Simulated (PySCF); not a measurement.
**Single-point calculation, with input and output: C2F3 (charge +1)**

- system: C2F3, charge +1
- method: r2SCAN/aug-cc-pVDZ, RKS (PySCF 2.14.0)

The run did not end well. The geometry is that of the parent species in another charge or spin state. The geometry comes from this level: PBE0-D4/def2-TZVP.

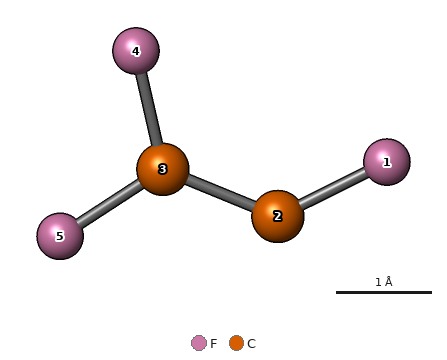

Fig. 1: The input geometry (ball-and-stick view, seen at a tilt; atoms are numbered from 1 in the order of the input). Bond lengths as drawn: C–C 1.31 Å and C–F 1.30 to 1.32 Å.

## Input file (job.py)
```python
from pyscf import gto, dft

mol = gto.M(
    atom='input.xyz',
    basis='aug-cc-pvdz',
    charge=1,
    verbose=3,
    max_memory=1860,
)

mf = dft.RKS(mol)
mf.xc = 'r2scan'
mf.grids.level = 5
mf.conv_tol = 1e-10
mf.kernel()
if not mf.converged:
    mf = mf.newton().run(mf.mo_coeff, mf.mo_occ)

e_final = mf.e_tot
print('Final energy', e_final)
```

## File input.xyz
```
5

F      0.577720    -1.033470     1.511080
C      0.506940     0.038840     0.785720
C     -0.126500     0.247860    -0.343200
F     -0.848620    -0.650470    -0.980670
F     -0.109540     1.397240    -0.972920
```

Run as:
```bash
OMP_NUM_THREADS=1 python job.py
```

## What the program printed
```
SCF not converged.
SCF energy = -375.042634201345
```

## Outcome

| quantity | value |
| --- | --- |
| outcome | stopped at the time limit |
| basis functions | 115 |
| hardware | 1 thread of Intel Xeon @ 2.50GHz (Skylake/Cascade Lake), 189 GiB of memory available, shared host |
| wall time | 5.4 min |
| peak memory | 0.87 GiB |

The run was cut off by its time limit, so the output is incomplete.
